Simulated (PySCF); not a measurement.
Run report: C₄H₈OSi₂, NMR shielding calculation

C₄H₈OSi₂, computed with GIAO PBE0/def2-SVP NMR shielding, non-relativistic, gas phase (PySCF 2.14.0).

The geometry comes from this level: GFN2-xTB. Figures and captions count atoms from 1; the log counts them from 0 in places.

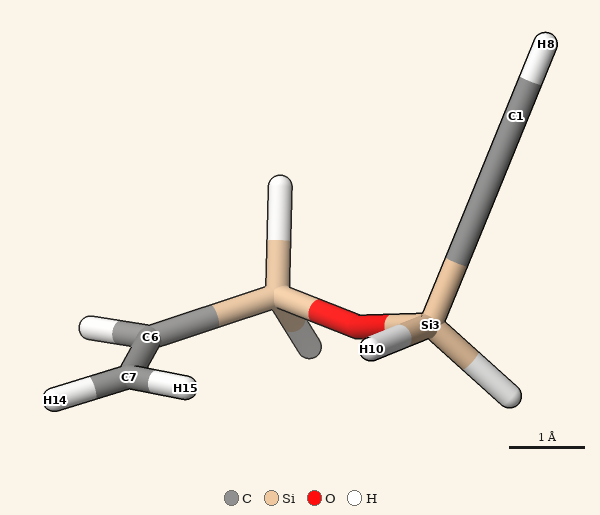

**Figure 1.** The input geometry (stick view, seen at a tilt; atoms are numbered from 1 in the order of the input). Bond lengths as drawn: C–C 1.20 to 1.32 Å, C–H 1.05 to 1.08 Å, C–Si 1.85 to 1.88 Å, H–Si 1.46 to 1.47 Å and O–Si 1.62 Å.

Summary

- outcome: converged
- total energy: −810.553088 hartree
- HOMO: −7.90 eV
- LUMO: −0.28 eV
- dipole moment: 0.70 D
- isotropic shielding, C: 62.6 to 114.5 ppm
- isotropic shielding, Si: 447.2 to 469.0 ppm
- isotropic shielding, O: 322.9 ppm
- isotropic shielding, H: 25.4 to 30.0 ppm
- hardware: 1 CPU thread, shared host
- wall time: 47 s
- peak memory: 0.74 GiB

Remarks

Settings noted for this run: PBE0/def2-SVP.

Input file
```
{"job": {"kind": "nmr", "xc": "PBE0", "basis": "def2-SVP", "pop": true}, "charge": 0, "multiplicity": 1}
C      3.723537     0.192789     0.925519
C      2.626473    -0.277650     1.067495
Si     0.933648    -1.000697     1.280441
O      0.107019    -0.835648    -0.102983
Si    -0.470782    -0.234635    -1.492003
C     -2.053106     0.725270    -1.147070
C     -2.536161     0.996696     0.055365
H      4.684468     0.603908     0.800847
H      1.017627    -2.442695     1.507867
H      0.224079    -0.256109     2.323701
H     -0.732193    -1.411778    -2.322161
H      0.549223     0.647255    -2.064578
H     -2.599795     1.082202    -2.012382
H     -3.447402     1.556071     0.210148
H     -2.031050     0.663013     0.947880
```

The first line tells a small driver script what to run in PySCF; the rest is the geometry in Å.

Launch command:
```bash
OMP_NUM_THREADS=1 python <driver script> task.json out
```

What the program printed
```
coarse grid: 13640 points
cycle   1  E = -810.3129123566  dE =  6.806e-01  |g| = 7.832e-01  |ddm| = 4.015e+00
cycle   2  E = -810.1498665047  dE =  1.630e-01  |g| = 1.198e+00  |ddm| = 1.763e+00
cycle   3  E = -810.4350646878  dE = -2.852e-01  |g| = 1.410e-01  |ddm| = 1.180e+00
cycle   4  E = -810.4393487347  dE = -4.284e-03  |g| = 5.075e-02  |ddm| = 1.712e-01
cycle   5  E = -810.4397134085  dE = -3.647e-04  |g| = 3.734e-02  |ddm| = 6.371e-02
cycle   6  E = -810.4400713096  dE = -3.579e-04  |g| = 3.069e-03  |ddm| = 2.937e-02
cycle   7  E = -810.4400735443  dE = -2.235e-06  |g| = 1.288e-03  |ddm| = 4.319e-03
final grid: 122872 points
cycle   8  E = -810.5530715058  dE = -1.429e-05  |g| = 8.341e-03  |ddm| = 2.164e-02
cycle   9  E = -810.5530557991  dE =  1.571e-05  |g| = 1.214e-02  |ddm| = 1.732e-02
cycle  10  E = -810.5530874530  dE = -3.165e-05  |g| = 1.305e-03  |ddm| = 1.029e-02
cycle  11  E = -810.5530878674  dE = -4.144e-07  |g| = 1.824e-04  |ddm| = 1.238e-03
cycle  12  E = -810.5530878713  dE = -3.839e-09  |g| = 1.520e-04  |ddm| = 2.858e-04
cycle  13  E = -810.5530878770  dE = -5.755e-09  |g| = 2.736e-05  |ddm| = 1.262e-04
cycle  14  E = -810.5530878772  dE = -1.546e-10  |g| = 1.452e-05  |ddm| = 3.695e-05
```

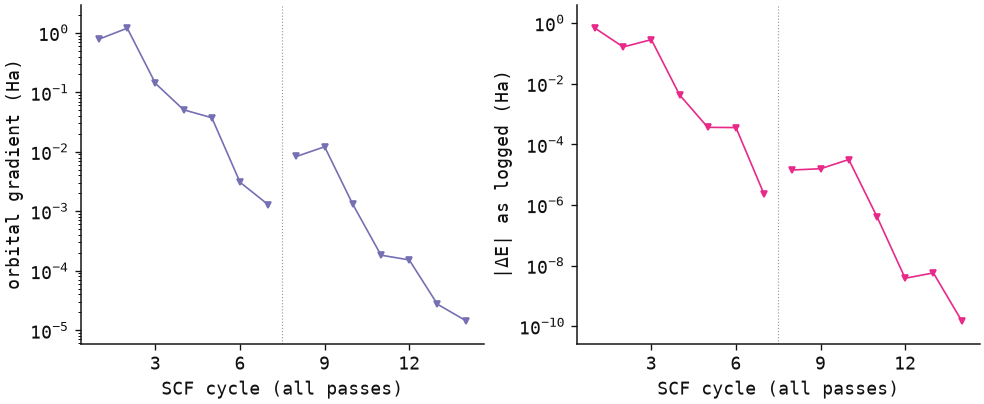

**Figure 2.** Convergence of the self-consistent field: orbital gradient and size of the energy change against the SCF cycle. The dotted line marks the change from a coarse to the final integration grid. The first 7 cycles use a coarse grid, the final grid takes over at cycle 8, and the field converges after 14 cycles in all.

```
converged SCF energy = -810.5530878772

GIAO shielding tensors (ppm)
atom      isotropic    diamagn.    paramagn.     s11        s22        s33       span
  0 C      101.778     258.668    -156.890     26.794     30.025    248.515    221.721
  1 C      114.508     265.698    -151.191     24.553     31.125    287.844    263.291
  2 Si     469.007     882.361    -413.354    433.390    455.378    518.253     84.862
  3 O      322.932     394.604     -71.672    263.157    332.723    372.915    109.758
  4 Si     447.229     883.701    -436.472    406.210    439.045    496.431     90.222
  5 C       63.002     257.517    -194.516    -41.561     51.576    178.990    220.551
  6 C       62.639     253.830    -191.191    -55.415     58.661    184.671    240.086
  7 H       29.988      33.790      -3.802     25.177     25.268     39.519     14.342
  8 H       26.531      28.372      -1.842     23.036     24.940     31.617      8.581
  9 H       26.427      30.589      -4.162     22.492     25.736     31.054      8.562
 10 H       26.484      30.011      -3.526     22.703     25.040     31.709      9.006
 11 H       26.332      31.872      -5.539     22.613     25.684     30.700      8.088
 12 H       25.733      28.616      -2.883     24.113     25.745     27.342      3.229
 13 H       25.375      28.257      -2.882     22.635     25.172     28.318      5.683
 14 H       25.655      35.609      -9.954     22.915     24.468     29.581      6.666
```

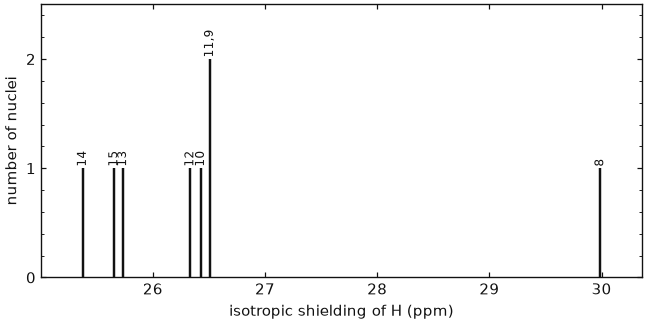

**Figure 3.** Isotropic shieldings of the hydrogen nuclei in this fixed geometry, labelled by atom number; shielding grows to the right, so chemical shift grows to the left. The least shielded is H14 (25.4 ppm), the most shielded H8 (30.0 ppm).

Hardware used: one thread of Intel Xeon at 2.5 GHz. The machine was shared with other jobs.
